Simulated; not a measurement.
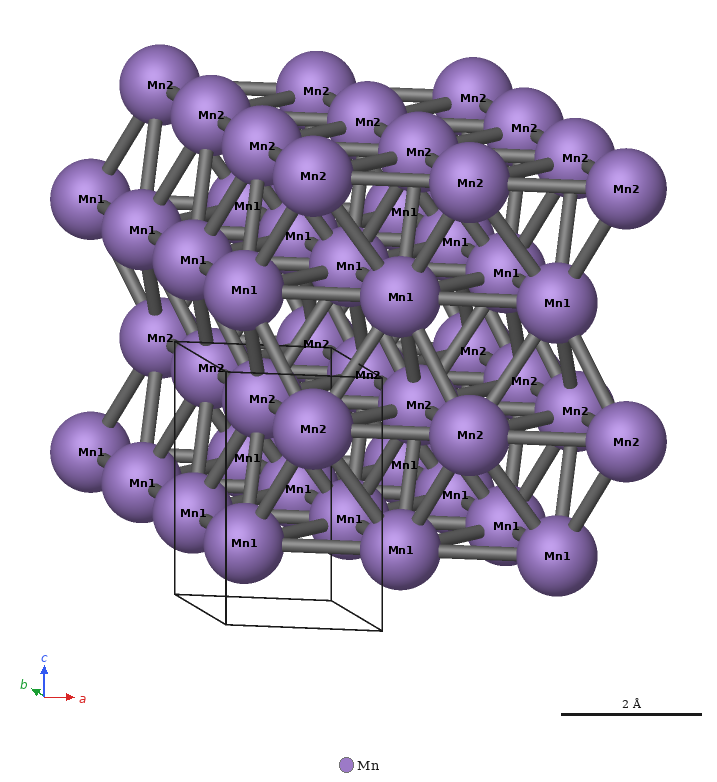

*The input geometry (ball-and-stick view of the cell of the calculation, repeated 3 × 4 × 2, seen slightly off an axis; atoms are numbered from 1 in the order of the input). An atom can appear more than once, as a periodic image.*

Geometry relaxation of Mn

The run: geometry relaxation of Mn (P6₃/mmc, 2 atoms in the cell). Method and program: DFT, PBE, plane waves, PAW.

**The input**
```yaml
crystal:
  lattice:
    - [2.2843619073, 0.0, 0.0]
    - [-1.1421809536, 1.9783154432, 0.0]
    - [0.0, 0.0, 3.695621711]
  atoms:
    - { symbol: Mn, position: [0.3333333333, 0.6666666667, 0.25] }
    - { symbol: Mn, position: [0.6666666667, 0.3333333333, 0.75] }
kpoints:
  mp_grid: { grid: [17, 17, 9] }
scf:
  max_iter: 50
hamiltonian:
  xc: pbe
  pseudopotentials: { kind: paw }
output:
  forces: true
  stress: true
relax:
  f_tol: 0.005
  max_steps: 30
  cell: { stress_tol: 0.13, fix: [volume] }
```

Machine: 1 thread of Arm Neoverse V1, 112 GiB of memory available, shared host.

Command:
```bash
dft run input.yaml --threads 1 --pin off --max-ram 2048MiB --backend cpu --events-out ev --progress --plain --runs-dir out
```

**Log**
```
Error: YAML parse error: `scf.occupations.method` is required: fixed only where the cell keeps a band gap throughout the run, explicit beside scf.occupations.values (under evaluate: without them), else a smearing such as fermi_dirac (scf.occupations.width is optional; its entry in the input reference gives the default)
```

**What the run reported**

- outcome: refused by the program
- space group (tolerance 0.01 Å): P6₃/mmc (194)

**What went wrong**

This input holds a deliberate fault: no occupation method (`scf.occupations`). The program refused the input: “YAML parse error: `scf.occupations.method` is required: fixed only where the cell keeps a band gap throughout the run, explicit beside scf.occupations.values (under evaluate: without them), else a smearing such as fermi_dirac (scf.occupations.width is optional; its entry in the input reference gives the default)”
